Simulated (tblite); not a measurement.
Si₂Cl₆O: geometry relaxation (part 1 of 2)

The run: geometry relaxation of Si₂Cl₆O, SMILES Cl[Si](Cl)(Cl)O[Si](Cl)(Cl)Cl. Method and program: GFN2-xTB geometry optimisation, gas phase (tblite 0.8.0).

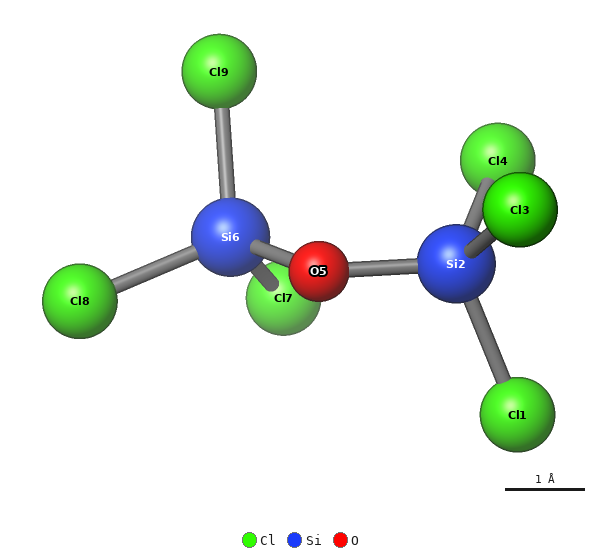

The input geometry (ball-and-stick view, seen at a tilt; atoms are numbered from 1 in the order of the input). Bond lengths as drawn: Cl–Si 2.12 to 2.14 Å and O–Si 1.75 to 1.76 Å.

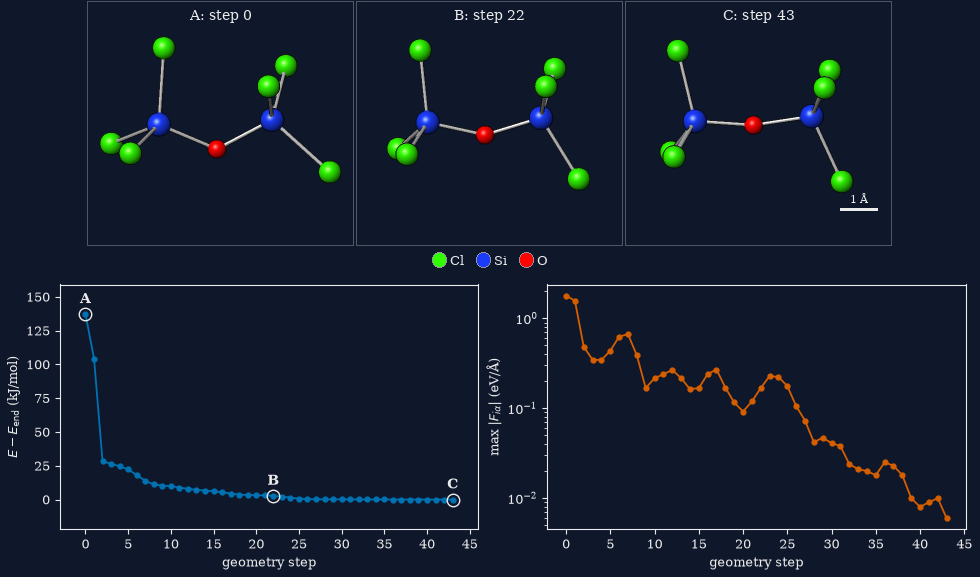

Frames of the relaxation (ball-and-stick view, seen at an oblique angle) above the curves, on which the letters mark them (steps are counted from 0).

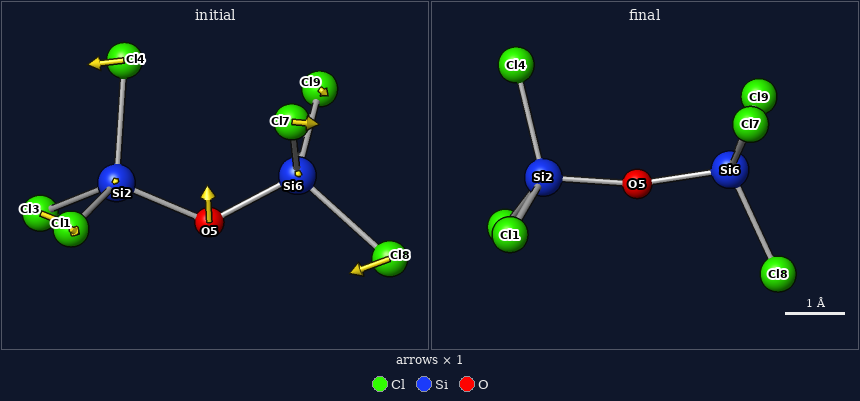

Before (left) and after (right) the relaxation, at one scale (ball-and-stick view, seen at an oblique angle). The yellow arrows give the displacements, at true length. After 43 geometry steps the energy has fallen by 137.2 kJ/mol. Largest force component: 1.8 eV/Å at the start, 0.006 eV/Å at the end. Cl8 moves most after the best rigid fit: 0.78 Å. By element the largest moves are Cl 0.78 Å, O 0.71 Å, Si 0.12 Å. Distances before and after: Si2–Cl3 2.143 → 1.994 Å, Si2–O5 1.763 → 1.622 Å, Cl1–Si2 2.125 → 1.996 Å, O5–Si6 1.751 → 1.622 Å. Among the angles that change: Si2–O5–Si6 125.5° → 165.9°, O5–Si6–Cl8 109.7° → 105.4°, Cl3–Si2–O5 109.8° → 105.6°. (Atoms are counted from 1 in the order of the input.)

The input and output of the run follow.

## The input
```
{"job": {"kind": "relax", "xc": "GFN2-xTB", "basis": "xTB"}, "charge": 0, "multiplicity": 1}
Cl     0.630840     0.427367    -2.221834
Si     0.157724    -0.580888    -0.411505
Cl    -1.894164    -1.194518    -0.479875
Cl     1.416971    -2.274037    -0.206497
O      0.408961     0.512458     0.949056
Si     1.813621     0.527946     1.993917
Cl     3.582371     0.363380     0.811615
Cl     1.875159     2.363532     3.094907
Cl     1.733690    -1.113296     3.347854
```

The first line tells a small driver script what to run in tblite; the rest is the geometry in Å.

Run as:
```bash
OMP_NUM_THREADS=1 python <driver script> task.json out
```

## The program's output
```
step      E/eV     max force
  0    -955.88603    2.514
  1    -956.22637    2.100
  2    -957.01580    0.571
  3    -957.03171    0.396
  4    -957.05366    0.410
  5    -957.07569    0.484
  6    -957.12104    0.765
  7    -957.16319    0.790
  8    -957.19220    0.463
  9    -957.20148    0.188
 10    -957.20521    0.236
 11    -957.21571    0.263
 12    -957.22610    0.320
 13    -957.23448    0.219
 14    -957.23908    0.191
 15    -957.24387    0.205
 16    -957.25152    0.266
 17    -957.26187    0.329
 18    -957.26977    0.205
 19    -957.27292    0.138
 20    -957.27446    0.132
 21    -957.27626    0.148
 22    -957.27965    0.210
 23    -957.28559    0.231
 24    -957.29354    0.246
 25    -957.30057    0.198
 26    -957.30449    0.118
 27    -957.30565    0.083
 28    -957.30609    0.052
 29    -957.30641    0.049
 30    -957.30663    0.045
 31    -957.30687    0.048
 32    -957.30716    0.031
 33    -957.30728    0.024
 34    -957.30737    0.023
 35    -957.30746    0.022
 36    -957.30763    0.031
 37    -957.30781    0.029
 38    -957.30793    0.018
 39    -957.30796    0.011
 40    -957.30797    0.009
 41    -957.30799    0.010
 42    -957.30801    0.011
 43    -957.30802    0.007
```

## Trajectory as extended XYZ (Å, eV, eV/Å), 44 frames, from step=0 to step=43
```
9
Properties=species:S:1:pos:R:3:forces:R:3 step=0 energy=-955.88603
Cl    0.6308    0.4274   -2.2218   -0.3540  -0.7100   1.5530
Si    0.1577   -0.5809   -0.4115   -0.2660   0.3810   0.1800
Cl   -1.8942   -1.1945   -0.4799    1.7920   0.6280   0.2180
Cl    1.4170   -2.2740   -0.2065   -0.9780   1.2660  -0.1110
O     0.4090    0.5125    0.9491    1.7790  -1.7060  -0.4940
Si    1.8136    0.5279    1.9939   -0.3000   0.2480  -0.0410
Cl    3.5824    0.3634    0.8116   -1.4200   0.1670   0.8820
Cl    1.8752    2.3635    3.0949   -0.2140  -1.5850  -1.0590
Cl    1.7337   -1.1133    3.3479   -0.0410   1.3100  -1.1270
9
Properties=species:S:1:pos:R:3:forces:R:3 step=1 energy=-956.22637
Cl    0.6258    0.4172   -2.1996   -0.3120  -0.5870   1.3770
Si    0.1539   -0.5754   -0.4089   -0.1340   0.2650   0.1710
Cl   -1.8686   -1.1855   -0.4768    1.5750   0.5880   0.2340
Cl    1.4030   -2.2559   -0.2081   -0.8720   1.1050  -0.1000
O     0.4344    0.4881    0.9420    1.4750  -1.4320  -0.4280
Si    1.8093    0.5315    1.9933   -0.1830   0.1220  -0.0750
Cl    3.5621    0.3658    0.8242   -1.2510   0.1630   0.7750
Cl    1.8721    2.3409    3.0798   -0.2370  -1.3840  -0.9590
Cl    1.7331   -1.0946    3.3317   -0.0610   1.1600  -0.9940
9
Properties=species:S:1:pos:R:3:forces:R:3 step=2 energy=-957.01580
Cl    0.6035    0.3753   -2.1014    0.0160   0.2140   0.1350
Si    0.1443   -0.5565   -0.3968    0.4830  -0.1460   0.2130
Cl   -1.7562   -1.1436   -0.4601   -0.0240   0.2090   0.3000
Cl    1.3408   -2.1771   -0.2152   -0.1420   0.0130  -0.0390
O     0.5398    0.3858    0.9114    0.1480  -0.1330  -0.0220
Si    1.7962    0.5403    1.9880    0.0890  -0.4370  -0.3570
Cl    3.4728    0.3774    0.8795   -0.0680   0.0980   0.0310
Cl    1.8552    2.2421    3.0113   -0.3360   0.0930  -0.1760
Cl    1.7288   -1.0118    3.2608   -0.1670   0.0890  -0.0850
9
Properties=species:S:1:pos:R:3:forces:R:3 step=3 energy=-957.03171
Cl    0.6024    0.3760   -2.0934    0.0430   0.2630   0.0500
Si    0.1509   -0.5575   -0.3928    0.3470  -0.1450   0.1060
Cl   -1.7498   -1.1380   -0.4546   -0.0860   0.1920   0.3030
Cl    1.3349   -2.1721   -0.2163   -0.0220  -0.1530  -0.0280
O     0.5484    0.3776    0.9093    0.0290  -0.0220   0.0110
Si    1.7967    0.5343    1.9823    0.1030  -0.2940  -0.2260
Cl    3.4664    0.3795    0.8834    0.0970   0.0800  -0.0730
Cl    1.8492    2.2375    3.0046   -0.3390   0.1220  -0.1630
Cl    1.7260   -1.0055    3.2552   -0.1720  -0.0440   0.0210
9
Properties=species:S:1:pos:R:3:forces:R:3 step=4 energy=-957.05366
Cl    0.6029    0.3846   -2.0859    0.0480   0.2370   0.0670
Si    0.1670   -0.5627   -0.3863   -0.0220  -0.0850  -0.1370
Cl   -1.7477   -1.1278   -0.4411    0.0290   0.2140   0.2970
Cl    1.3296   -2.1729   -0.2179    0.1250  -0.3440  -0.0140
O     0.5561    0.3705    0.9079   -0.0760   0.0540   0.0150
Si    1.8001    0.5203    1.9707    0.1240   0.0470   0.0930
Cl    3.4644    0.3837    0.8841    0.2590   0.0540  -0.1730
Cl    1.8341    2.2381    2.9946   -0.3270  -0.0270  -0.2460
Cl    1.7187   -1.0019    3.2516   -0.1610  -0.1510   0.0980
9
Properties=species:S:1:pos:R:3:forces:R:3 step=5 energy=-957.07569
Cl    0.6045    0.3982   -2.0779    0.0490   0.1820   0.1050
Si    0.1826   -0.5697   -0.3827   -0.2920   0.0000  -0.2840
Cl   -1.7461   -1.1139   -0.4221    0.1340   0.2210   0.2790
Cl    1.3274   -2.1811   -0.2198    0.2060  -0.4370  -0.0130
O     0.5610    0.3656    0.9072   -0.0990   0.0620   0.0020
Si    1.8062    0.5072    1.9610    0.1040   0.2770   0.2970
Cl    3.4682    0.3887    0.8809    0.3290   0.0300  -0.2080
Cl    1.8130    2.2390    2.9804   -0.2980  -0.1410  -0.2990
Cl    1.7082   -1.0020    3.2505   -0.1340  -0.1930   0.1210
9
Properties=species:S:1:pos:R:3:forces:R:3 step=6 energy=-957.12104
Cl    0.6093    0.4328   -2.0571    0.0570   0.0600   0.1530
Si    0.2124   -0.5853   -0.3800   -0.6270   0.1400  -0.4140
Cl   -1.7394   -1.0774   -0.3724    0.2650   0.1900   0.2160
Cl    1.3265   -2.2090   -0.2245    0.2550  -0.4660  -0.0330
O     0.5708    0.3552    0.9053   -0.0530   0.0190  -0.0280
Si    1.8221    0.4824    1.9447    0.0220   0.5580   0.5150
Cl    3.4836    0.4009    0.8698    0.3510  -0.0130  -0.1900
Cl    1.7582    2.2382    2.9417   -0.2120  -0.2730  -0.3330
Cl    1.6817   -1.0061    3.2501   -0.0580  -0.2130   0.1150
9
Properties=species:S:1:pos:R:3:forces:R:3 step=7 energy=-957.16319
Cl    0.6152    0.4704   -2.0313    0.0730  -0.0380   0.1310
Si    0.2352   -0.5995   -0.3827   -0.6670   0.1630  -0.3570
Cl   -1.7272   -1.0349   -0.3156    0.2560   0.1140   0.1370
Cl    1.3284   -2.2447   -0.2304    0.1710  -0.3050  -0.0750
O     0.5821    0.3429    0.9024    0.0570  -0.0550  -0.0490
Si    1.8389    0.4638    1.9343   -0.0570   0.6050   0.5050
Cl    3.5041    0.4139    0.8559    0.2510  -0.0490  -0.0860
Cl    1.6960    2.2327    2.8945   -0.1160  -0.2600  -0.2730
Cl    1.6524   -1.0126    3.2505    0.0310  -0.1750   0.0690
9
Properties=species:S:1:pos:R:3:forces:R:3 step=8 energy=-957.19220
Cl    0.6205    0.4956   -2.0097    0.0920  -0.0540   0.0280
Si    0.2413   -0.6069   -0.3893   -0.3880   0.0700  -0.1640
Cl   -1.7132   -1.0027   -0.2729    0.0600   0.0230   0.0840
Cl    1.3306   -2.2725   -0.2363    0.0260  -0.0740  -0.1200
O     0.5936    0.3311    0.8990    0.1440  -0.1020  -0.0530
Si    1.8494    0.4601    1.9342   -0.0700   0.3630   0.2790
Cl    3.5206    0.4224    0.8462    0.1070  -0.0650   0.0440
Cl    1.6499    2.2235    2.8559   -0.0700  -0.0480  -0.1200
Cl    1.6325   -1.0186    3.2505    0.1000  -0.1130   0.0220
9
Properties=species:S:1:pos:R:3:forces:R:3 step=9 energy=-957.20148
Cl    0.6235    0.5008   -2.0028    0.0970  -0.0250  -0.0470
Si    0.2349   -0.6075   -0.3942   -0.0920  -0.0020  -0.0220
Cl   -1.7075   -0.9935   -0.2599   -0.1310  -0.0230   0.0790
Cl    1.3312   -2.2806   -0.2403   -0.0560   0.0410  -0.1410
O     0.6004    0.3251    0.8968    0.1490  -0.1030  -0.0490
Si    1.8506    0.4665    1.9398   -0.0290   0.0710   0.0660
Cl    3.5264    0.4234    0.8451    0.0250  -0.0600   0.1160
Cl    1.6363    2.2194    2.8428   -0.0830   0.1680   0.0030
Cl    1.6293   -1.0218    3.2504    0.1200  -0.0650  -0.0030
9
Properties=species:S:1:pos:R:3:forces:R:3 step=10 energy=-957.20521
Cl    0.6262    0.5015   -2.0020    0.0880  -0.0220  -0.0580
Si    0.2307   -0.6074   -0.3964    0.0130  -0.0240   0.0160
Cl   -1.7084   -0.9917   -0.2553   -0.1730  -0.0290   0.0770
Cl    1.3307   -2.2823   -0.2440   -0.0860   0.0730  -0.1470
O     0.6045    0.3220    0.8954    0.1320  -0.0940  -0.0450
Si    1.8503    0.4703    1.9432    0.0000  -0.0370  -0.0010
Cl    3.5288    0.4224    0.8467   -0.0080  -0.0530   0.1460
Cl    1.6315    2.2213    2.8396   -0.0880   0.2160   0.0330
Cl    1.6309   -1.0242    3.2505    0.1230  -0.0300  -0.0190
9
Properties=species:S:1:pos:R:3:forces:R:3 step=11 energy=-957.21571
Cl    0.6363    0.5039   -2.0006    0.0470  -0.0310  -0.0620
Si    0.2198   -0.6083   -0.4024    0.1990  -0.0610   0.0750
Cl   -1.7154   -0.9861   -0.2382   -0.1990  -0.0260   0.0620
Cl    1.3268   -2.2863   -0.2588   -0.1420   0.1150  -0.1590
O     0.6202    0.3102    0.8899    0.0590  -0.0490  -0.0220
Si    1.8504    0.4792    1.9525    0.0650  -0.2250  -0.1160
Cl    3.5358    0.4185    0.8553   -0.0670  -0.0260   0.2090
Cl    1.6134    2.2326    2.8297   -0.0890   0.2390   0.0610
Cl    1.6380   -1.0317    3.2503    0.1260   0.0620  -0.0490
9
Properties=species:S:1:pos:R:3:forces:R:3 step=12 energy=-957.22610
Cl    0.6490    0.5074   -1.9980   -0.0050  -0.0500  -0.0560
Si    0.2113   -0.6110   -0.4083    0.2570  -0.0640   0.0950
Cl   -1.7254   -0.9775   -0.2142   -0.1330  -0.0050   0.0330
Cl    1.3192   -2.2901   -0.2797   -0.1610   0.0930  -0.1650
O     0.6409    0.2940    0.8828   -0.0310   0.0140   0.0140
Si    1.8522    0.4851    1.9611    0.0890  -0.2670  -0.1520
Cl    3.5432    0.4142    0.8692   -0.0690   0.0050   0.2400
Cl    1.5874    2.2488    2.8162   -0.0700   0.1460   0.0370
Cl    1.6473   -1.0390    3.2486    0.1230   0.1280  -0.0470
9
Properties=species:S:1:pos:R:3:forces:R:3 step=13 energy=-957.23448
Cl    0.6609    0.5107   -1.9946   -0.0500  -0.0650  -0.0520
Si    0.2077   -0.6147   -0.4123    0.1710  -0.0310   0.0750
Cl   -1.7350   -0.9674   -0.1888   -0.0110   0.0230  -0.0030
Cl    1.3087   -2.2928   -0.3029   -0.1300   0.0040  -0.1620
O     0.6616    0.2775    0.8760   -0.1130   0.0760   0.0510
Si    1.8556    0.4864    1.9665    0.0580  -0.1570  -0.1080
Cl    3.5492    0.4108    0.8867    0.0000   0.0290   0.2170
Cl    1.5592    2.2646    2.8013   -0.0350  -0.0140  -0.0170
Cl    1.6574   -1.0431    3.2457    0.1110   0.1340  -0.0010
9
Properties=species:S:1:pos:R:3:forces:R:3 step=14 energy=-957.23908
Cl    0.6658    0.5106   -1.9935   -0.0680  -0.0650  -0.0490
Si    0.2086   -0.6169   -0.4127    0.0480   0.0130   0.0340
Cl   -1.7393   -0.9620   -0.1765    0.0690   0.0390  -0.0210
Cl    1.3006   -2.2935   -0.3174   -0.0790  -0.0850  -0.1510
O     0.6704    0.2702    0.8734   -0.1460   0.1030   0.0660
Si    1.8579    0.4848    1.9673    0.0090  -0.0250  -0.0400
Cl    3.5516    0.4096    0.8998    0.0860   0.0360   0.1630
Cl    1.5450    2.2714    2.7934   -0.0140  -0.1090  -0.0520
Cl    1.6646   -1.0422    3.2439    0.0960   0.0920   0.0510
9
Properties=species:S:1:pos:R:3:forces:R:3 step=15 energy=-957.24387
Cl    0.6681    0.5085   -1.9944   -0.0760  -0.0630  -0.0400
Si    0.2106   -0.6182   -0.4120   -0.0750   0.0590  -0.0080
Cl   -1.7419   -0.9575   -0.1678    0.1300   0.0510  -0.0340
Cl    1.2921   -2.2954   -0.3329   -0.0280  -0.1550  -0.1320
O     0.6740    0.2668    0.8729   -0.1450   0.1010   0.0640
Si    1.8598    0.4826    1.9668   -0.0490   0.0990   0.0250
Cl    3.5553    0.4092    0.9146    0.1670   0.0380   0.0960
Cl    1.5339    2.2751    2.7867    0.0000  -0.1680  -0.0730
Cl    1.6733   -1.0393    3.2437    0.0770   0.0380   0.1010
9
Properties=species:S:1:pos:R:3:forces:R:3 step=16 energy=-957.25152
Cl    0.6701    0.5039   -1.9977   -0.0840  -0.0560  -0.0190
Si    0.2127   -0.6192   -0.4110   -0.1960   0.1020  -0.0510
Cl   -1.7443   -0.9497   -0.1554    0.1860   0.0610  -0.0470
Cl    1.2783   -2.3020   -0.3602    0.0170  -0.1980  -0.0950
O     0.6754    0.2646    0.8738   -0.1060   0.0620   0.0440
Si    1.8619    0.4806    1.9663   -0.1200   0.2210   0.0860
Cl    3.5653    0.4094    0.9400    0.2400   0.0400   0.0110
Cl    1.5168    2.2785    2.7756    0.0160  -0.2050  -0.0810
Cl    1.6891   -1.0342    3.2461    0.0450  -0.0270   0.1530
9
Properties=species:S:1:pos:R:3:forces:R:3 step=17 energy=-957.26187
Cl    0.6719    0.4963   -2.0034   -0.0900  -0.0380   0.0040
Si    0.2129   -0.6192   -0.4105   -0.2460   0.0980  -0.0790
Cl   -1.7456   -0.9368   -0.1367    0.2020   0.0620  -0.0600
Cl    1.2577   -2.3159   -0.4037    0.0260  -0.1650  -0.0420
O     0.6755    0.2626    0.8758   -0.0220  -0.0140   0.0040
Si    1.8632    0.4809    1.9669   -0.1510   0.2700   0.1100
Cl    3.5855    0.4104    0.9787    0.2510   0.0470  -0.0600
Cl    1.4904    2.2812    2.7575    0.0270  -0.1880  -0.0610
Cl    1.7137   -1.0274    3.2530    0.0030  -0.0720   0.1830
9
Properties=species:S:1:pos:R:3:forces:R:3 step=18 energy=-957.26977
Cl    0.6724    0.4894   -2.0079   -0.0890  -0.0080   0.0060
Si    0.2099   -0.6184   -0.4115   -0.1640   0.0310  -0.0780
Cl   -1.7438   -0.9230   -0.1192    0.1350   0.0480  -0.0620
Cl    1.2385   -2.3315   -0.4448   -0.0090  -0.0660   0.0060
O     0.6761    0.2595    0.8773    0.0580  -0.0830  -0.0310
Si    1.8627    0.4846    1.9690   -0.0850   0.1700   0.0750
Cl    3.6082    0.4123    1.0135    0.1610   0.0590  -0.0670
Cl    1.4649    2.2813    2.7391    0.0220  -0.0960  -0.0090
Cl    1.7362   -1.0224    3.2621   -0.0300  -0.0550   0.1600
```

The GFN2-xTB geometry optimisation behind this (9 atoms in its input) took 2.8 s on one thread of Arm Neoverse V1. The host was shared with other jobs, which can slow a run.
